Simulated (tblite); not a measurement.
**Geometry relaxation of C₅H₆Cl₂O₂Si (part 1 of 2)**

System: C₅H₆Cl₂O₂Si.
Method: GFN2-xTB geometry optimisation, gas phase (tblite 0.8.0).

It belongs to a series of runs on one base structure; here: H on C replaced by CHCl2.

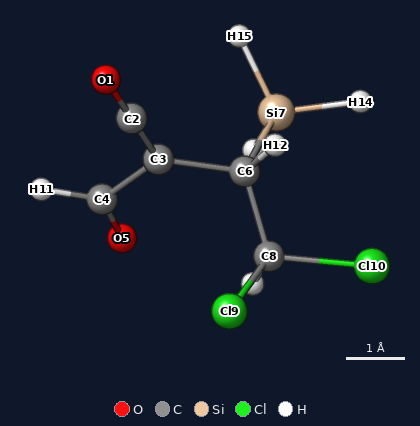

*The starting structure (ball-and-stick view, seen at a tilt; atoms are numbered from 1 in the order of the input).*

Bond lengths as drawn: C–C 1.28 to 1.54 Å, C–Cl 1.79 to 1.81 Å, C–H 1.09 to 1.10 Å, C–O 1.19 to 1.21 Å, C–Si 1.91 Å and H–Si 1.47 to 1.48 Å.

**Summary**

```csv
quantity,value
outcome,converged
total energy,−889.4753 eV
hardware,"1 CPU thread, shared host"
wall time,3 s
peak memory,0.18 GiB
```

**Input**
```
{"job": {"kind": "relax", "xc": "GFN2-xTB", "basis": "xTB"}, "charge": 0, "multiplicity": 1}
O      2.580000     0.336900     2.327300
C      1.870900     0.223700     1.380200
C      1.117300     0.071400     0.354100
C      1.782600    -0.254600    -0.928800
O      1.149700    -0.435300    -1.946900
C     -0.412300     0.260100     0.378600
Si    -1.282700    -1.442200     0.323700
C     -0.941500     1.258200    -0.674300
Cl     0.021100     2.769600    -0.701300
Cl    -2.648800     1.739400    -0.321100
H      2.880300    -0.355000    -0.884700
H     -0.662500     0.662600     1.374800
H     -1.287400    -1.983400    -1.042000
H     -2.674000    -1.320900     0.811100
H     -0.551600    -2.370800     1.219600
H     -0.948800     0.849200    -1.681700
```

The first line tells a small driver script what to run in tblite; the rest is the geometry in Å.

Command:
```bash
OMP_NUM_THREADS=1 python <driver script> task.json out
```

**What the program printed**
```
step      E/eV     max force
  0    -889.03922    4.469
  1    -888.72987   12.367
  2    -889.15178    0.947
  3    -889.17032    0.466
  4    -889.18879    0.661
  5    -889.20906    0.674
  6    -889.22060    0.286
  7    -889.23081    0.229
  8    -889.23752    0.306
  9    -889.24270    0.225
 10    -889.24577    0.130
 11    -889.24801    0.140
 12    -889.25053    0.202
 13    -889.25384    0.184
 14    -889.25761    0.153
 15    -889.26112    0.145
 16    -889.26415    0.136
 17    -889.26692    0.165
 18    -889.26918    0.147
 19    -889.27085    0.095
 20    -889.27232    0.103
 21    -889.27391    0.127
 22    -889.27573    0.179
 23    -889.27759    0.164
 24    -889.27916    0.094
 25    -889.28039    0.101
 26    -889.28147    0.096
 27    -889.28248    0.098
 28    -889.28343    0.075
 29    -889.28440    0.099
 30    -889.28555    0.089
 31    -889.28691    0.093
 32    -889.28832    0.100
 33    -889.28976    0.094
 34    -889.29149    0.111
 35    -889.29394    0.123
 36    -889.29727    0.158
 37    -889.30092    0.159
 38    -889.30392    0.129
 39    -889.30612    0.106
 40    -889.30820    0.146
 41    -889.31019    0.243
 42    -889.31305    0.192
 43    -889.31610    0.155
 44    -889.32263    0.211
 45    -889.32538    0.198
 46    -889.33070    0.145
 47    -889.33628    0.198
 48    -889.33973    0.170
 49    -889.34446    0.398
 50    -889.35226    0.185
 51    -889.35982    0.236
 52    -889.36852    0.226
 53    -889.37630    0.253
 54    -889.38567    0.252
 55    -889.39225    0.603
 56    -889.39594    0.222
 57    -889.39858    0.114
 58    -889.40173    0.154
 59    -889.40441    0.203
 60    -889.40905    0.223
 61    -889.41490    0.193
 62    -889.42101    0.192
 63    -889.42567    0.196
 64    -889.42938    0.154
 65    -889.43302    0.192
 66    -889.43753    0.258
 67    -889.44182    0.230
 68    -889.44474    0.131
 69    -889.44684    0.124
 70    -889.44917    0.119
 71    -889.45273    0.198
 72    -889.45571    0.211
 73    -889.45778    0.154
 74    -889.45918    0.086
 75    -889.46039    0.076
 76    -889.46166    0.104
 77    -889.46275    0.086
 78    -889.46352    0.055
 79    -889.46403    0.045
 80    -889.46450    0.057
 81    -889.46491    0.055
 82    -889.46535    0.054
 83    -889.46588    0.071
 84    -889.46664    0.081
 85    -889.46764    0.105
 86    -889.46874    0.103
 87    -889.46962    0.068
 88    -889.47011    0.070
 89    -889.47039    0.058
 90    -889.47068    0.045
 91    -889.47100    0.047
 92    -889.47131    0.037
 93    -889.47154    0.049
 94    -889.47170    0.048
 95    -889.47183    0.050
 96    -889.47202    0.033
 97    -889.47227    0.036
 98    -889.47254    0.043
 99    -889.47275    0.034
100    -889.47291    0.032
101    -889.47307    0.033
102    -889.47326    0.044
103    -889.47342    0.050
104    -889.47353    0.034
105    -889.47361    0.020
106    -889.47369    0.022
107    -889.47379    0.027
108    -889.47391    0.034
109    -889.47405    0.031
110    -889.47423    0.035
111    -889.47441    0.032
112    -889.47457    0.023
113    -889.47467    0.024
114    -889.47475    0.022
115    -889.47482    0.022
116    -889.47491    0.024
117    -889.47500    0.022
118    -889.47510    0.022
119    -889.47518    0.021
120    -889.47523    0.019
121    -889.47526    0.011
122    -889.47527    0.011
123    -889.47529    0.010
124    -889.47530    0.011
125    -889.47532    0.011
126    -889.47533    0.011
127    -889.47534    0.008
```

**Trajectory as extended XYZ (Å, eV, eV/Å), 14 of the 128 frames kept, from step=0 to step=127**
```
16
Properties=species:S:1:pos:R:3:forces:R:3 step=0 energy=-889.03922
O     2.5800    0.3369    2.3273   -1.6970  -0.3220  -2.3630
C     1.8709    0.2237    1.3802    2.3450   0.6050   3.7560
C     1.1173    0.0714    0.3541   -1.0650   0.0370  -1.9180
C     1.7826   -0.2546   -0.9288   -0.9010  -0.1950  -0.1980
O     1.1497   -0.4353   -1.9469    0.4550   0.0900   0.4550
C    -0.4123    0.2601    0.3786    0.1390   0.5310   0.2720
Si   -1.2827   -1.4422    0.3237   -0.4000  -0.7060  -0.2210
C    -0.9415    1.2582   -0.6743    0.0850  -0.1630   0.5310
Cl    0.0211    2.7696   -0.7013    0.0220  -0.2440   0.0260
Cl   -2.6488    1.7394   -0.3211    0.5340  -0.3880   0.0440
H     2.8803   -0.3550   -0.8847   -0.1650   0.0870  -0.0110
H    -0.6625    0.6626    1.3748    0.1680   0.1180  -0.2540
H    -1.2874   -1.9834   -1.0420    0.0570   0.1490   0.1700
H    -2.6740   -1.3209    0.8111    0.3460   0.1030  -0.0930
H    -0.5516   -2.3708    1.2196   -0.0720   0.3240  -0.1610
H    -0.9488    0.8492   -1.6817    0.1500  -0.0280  -0.0340
16
Properties=species:S:1:pos:R:3:forces:R:3 step=10 energy=-889.24577
O     2.5388    0.3350    2.2959   -0.0500   0.0510   0.0200
C     1.8373    0.2503    1.3819    0.0730  -0.0170   0.0290
C     1.0840    0.0990    0.3220    0.0400  -0.0300   0.0080
C     1.7229   -0.2529   -0.9368   -0.0330  -0.1100   0.0120
O     1.1286   -0.4619   -1.9661   -0.0190  -0.0020   0.0470
C    -0.4177    0.2679    0.4096    0.0560   0.0030  -0.0040
Si   -1.2933   -1.4513    0.2933   -0.0390  -0.0540   0.0220
C    -0.9138    1.2281   -0.6483   -0.0380   0.0090   0.0240
Cl    0.0605    2.7331   -0.6782   -0.0320  -0.0120   0.0320
Cl   -2.5990    1.6413   -0.2828    0.0100  -0.0170  -0.0860
H     2.8216   -0.3369   -0.8640   -0.0410   0.0380  -0.1170
H    -0.6384    0.7079    1.3866   -0.0220  -0.0240   0.0050
H    -1.2690   -1.9645   -1.0729    0.0260   0.0950   0.0690
H    -2.6542   -1.2857    0.8019    0.0390   0.0170  -0.0560
H    -0.5373   -2.3195    1.2060   -0.0020   0.0590  -0.0640
H    -0.8785    0.8190   -1.6595    0.0320  -0.0050   0.0600
16
Properties=species:S:1:pos:R:3:forces:R:3 step=20 energy=-889.27232
O     2.5010    0.3911    2.3328   -0.0020   0.0070   0.0470
C     1.8453    0.2571    1.3917    0.0560   0.0280  -0.0820
C     1.1020    0.0713    0.3303   -0.0270   0.0710  -0.0200
C     1.6864   -0.2832   -0.9530   -0.0220  -0.0750   0.0420
O     1.0425   -0.5246   -1.9458   -0.0150  -0.0120   0.0390
C    -0.3997    0.2644    0.4423   -0.0380  -0.0290  -0.0270
Si   -1.2949   -1.4382    0.2933    0.0370   0.0210  -0.0070
C    -0.8883    1.2139   -0.6259   -0.0130   0.0170   0.0040
Cl    0.0479    2.7393   -0.6252    0.0020   0.0370   0.0180
Cl   -2.5952    1.5851   -0.3465   -0.0190  -0.0060   0.0040
H     2.7885   -0.3233   -0.9590   -0.0200   0.0110   0.0070
H    -0.6217    0.7013    1.4211    0.0440  -0.0070  -0.0440
H    -1.2386   -1.8870   -1.0898   -0.0220  -0.0130   0.0170
H    -2.6645   -1.2549    0.7663    0.0470  -0.0450   0.0040
H    -0.5098   -2.2975    1.1851   -0.0720  -0.0350  -0.0150
H    -0.8085    0.7939   -1.6292    0.0630   0.0310   0.0130
16
Properties=species:S:1:pos:R:3:forces:R:3 step=29 energy=-889.28440
O     2.4863    0.4322    2.3452    0.0100   0.0410  -0.0090
C     1.8590    0.2940    1.3853    0.0340  -0.0190  -0.0500
C     1.1179    0.0872    0.3261   -0.0650   0.0190   0.0100
C     1.6635   -0.3133   -0.9571    0.0110  -0.0310   0.0540
O     0.9851   -0.6056   -1.9133    0.0440  -0.0110   0.0250
C    -0.3837    0.2726    0.4482   -0.0870  -0.0480   0.0020
Si   -1.2794   -1.4314    0.2803   -0.0190  -0.0110  -0.0060
C    -0.8714    1.2295   -0.6142    0.0100  -0.0120  -0.0060
Cl    0.0252    2.7768   -0.5684    0.0120   0.0600   0.0470
Cl   -2.5958    1.5516   -0.3870    0.0110  -0.0170   0.0090
H     2.7638   -0.3318   -1.0000    0.0220  -0.0190  -0.0240
H    -0.6028    0.7007    1.4301    0.0060  -0.0060  -0.0100
H    -1.2448   -1.8716   -1.1035   -0.0070  -0.0070  -0.0160
H    -2.6460   -1.2749    0.7639   -0.0170   0.0330   0.0170
H    -0.5453   -2.3329    1.1707    0.0430   0.0130  -0.0140
H    -0.7392    0.8259   -1.6178   -0.0090   0.0150  -0.0270
16
Properties=species:S:1:pos:R:3:forces:R:3 step=39 energy=-889.30612
O     2.5249    0.6168    2.2711   -0.0230   0.0300   0.0010
C     1.8710    0.3878    1.3469    0.0630  -0.0030  -0.0640
C     1.1182    0.0756    0.3227   -0.0550   0.0330   0.0120
C     1.6497   -0.4340   -0.9262   -0.0190   0.0580   0.0110
O     0.9491   -0.8373   -1.8245    0.0660   0.0070   0.0070
C    -0.3831    0.2587    0.4253   -0.0510  -0.0120   0.0650
Si   -1.2988   -1.4381    0.2342    0.0590   0.0810  -0.0240
C    -0.8434    1.2757   -0.5924    0.0220  -0.0550   0.0310
Cl   -0.0591    2.8666   -0.3177   -0.0020  -0.0230  -0.0050
Cl   -2.5964    1.4736   -0.4661    0.0170   0.0070  -0.0590
H     2.7473   -0.4032   -1.0117    0.0080  -0.0820   0.0010
H    -0.6149    0.6598    1.4148    0.0060  -0.0320   0.0640
H    -1.3136   -1.8721   -1.1500   -0.1030   0.0230  -0.0130
H    -2.6328   -1.2512    0.8050    0.0560  -0.0350  -0.0310
H    -0.5189   -2.3537    1.0736   -0.0020   0.0220  -0.0090
H    -0.6068    0.9843   -1.6164   -0.0410  -0.0180   0.0150
16
Properties=species:S:1:pos:R:3:forces:R:3 step=49 energy=-889.34446
O     2.5725    1.0371    2.0765   -0.2440  -0.0730  -0.3060
C     1.9130    0.6217    1.2207    0.0860  -0.0370   0.0410
C     1.1406    0.0948    0.2980   -0.0240  -0.1020   0.1210
C     1.6254   -0.6596   -0.8416   -0.1100   0.0790   0.0430
O     0.8852   -1.2484   -1.6009    0.1120   0.1070   0.2940
C    -0.3682    0.2431    0.4315    0.1010   0.0710   0.0070
Si   -1.2900   -1.4339    0.0925    0.0540   0.2160  -0.0690
C    -0.8038    1.3539   -0.4961    0.0600  -0.1730  -0.0360
Cl   -0.2711    2.9482    0.1416   -0.0930  -0.0780  -0.1160
Cl   -2.5592    1.3413   -0.7291    0.0840   0.0730   0.1160
H     2.7201   -0.6573   -0.9764   -0.0880  -0.0390  -0.0250
H    -0.5990    0.5311    1.4628   -0.0240  -0.0040  -0.1010
H    -1.6358   -1.7686   -1.2764    0.0840   0.0880   0.0210
H    -2.5345   -1.2643    0.8454   -0.0420  -0.0300   0.0670
H    -0.4438   -2.3670    0.8274    0.0570  -0.1650  -0.0850
H    -0.3589    1.2367   -1.4873   -0.0150   0.0670   0.0270
16
Properties=species:S:1:pos:R:3:forces:R:3 step=59 energy=-889.40441
O     2.5575    1.2335    1.9809    0.0510   0.0430   0.0210
C     1.9283    0.7061    1.1717   -0.0530   0.0060  -0.0110
C     1.1511    0.0757    0.3269    0.0020  -0.0230  -0.0140
C     1.5886   -0.7499   -0.7649    0.0330  -0.0200  -0.0080
O     0.8086   -1.4084   -1.4202    0.0080  -0.0120   0.0270
C    -0.3486    0.2460    0.4488    0.0520  -0.0580   0.0290
Si   -1.2608   -1.4161    0.0286    0.0500  -0.0580   0.0610
C    -0.7630    1.3666   -0.4695   -0.0830  -0.0880   0.0060
Cl   -0.3749    2.9643    0.2256    0.1380   0.1390   0.0550
Cl   -2.5006    1.3063   -0.7728   -0.1180   0.0020  -0.0110
H     2.6665   -0.7590   -0.9828   -0.0150  -0.0100   0.0310
H    -0.5990    0.5123    1.4758   -0.0510   0.0270   0.0010
H    -1.7117   -1.6112   -1.3323    0.0210   0.0690  -0.0580
H    -2.4601   -1.3109    0.8807    0.0380   0.0100  -0.0100
H    -0.4342   -2.4659    0.6257   -0.0240   0.0300  -0.0640
H    -0.2551    1.3194   -1.4337   -0.0480  -0.0570  -0.0570
```

Hardware used: one thread of Intel Xeon Platinum 8259CL. The machine was shared with other jobs.
